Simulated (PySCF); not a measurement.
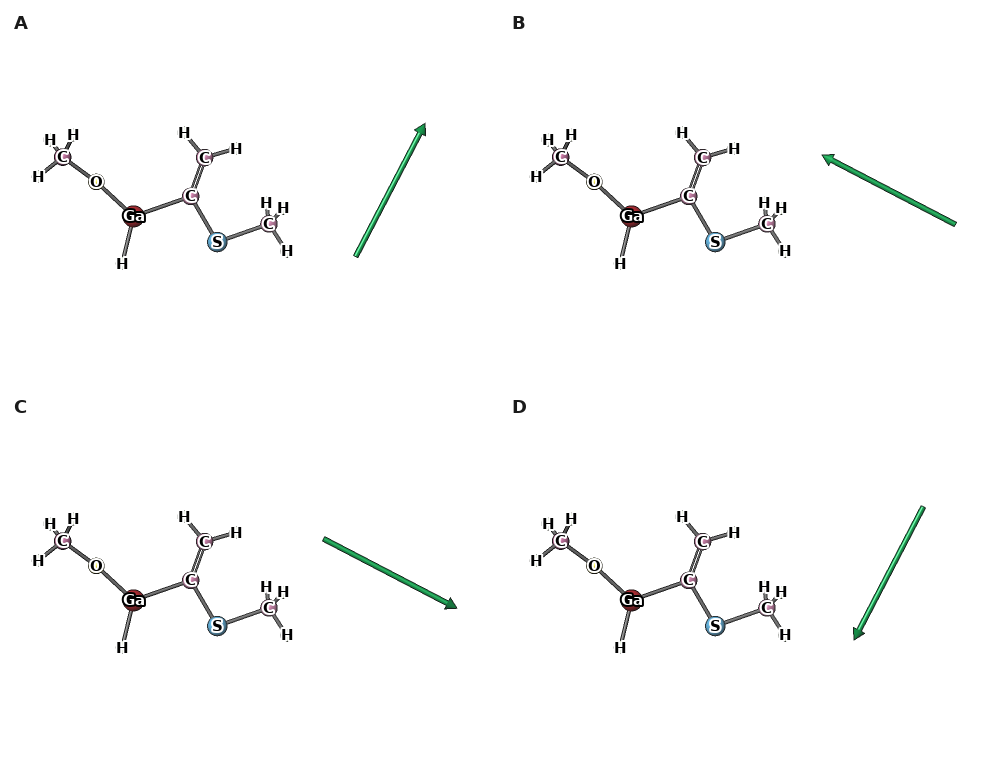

The same molecule four times, each with an arrow. Computed geometry: GFN2-xTB optimisation. No frequency run is at hand to confirm it as a minimum. Level of theory: ωB97X-D/def2-SVPD, gas phase (PySCF 2.14.0).

Which arrow points along the dipole moment, from the negative to the positive end?

A. The dipole moment is 1.35 D.

The geometry is semi-empirical. Around Ga such bond lengths and angles can be off by a tenth of an ångström or more and by several degrees, and values that hang on the shape move with them.

Timing: the TDDFT wB97X-D/def2-SVPD run behind this (16 atoms in its input) took 2 min on one thread of Arm Neoverse N1, with a peak memory of 1 GiB. The host was shared with other jobs, which can slow a run.
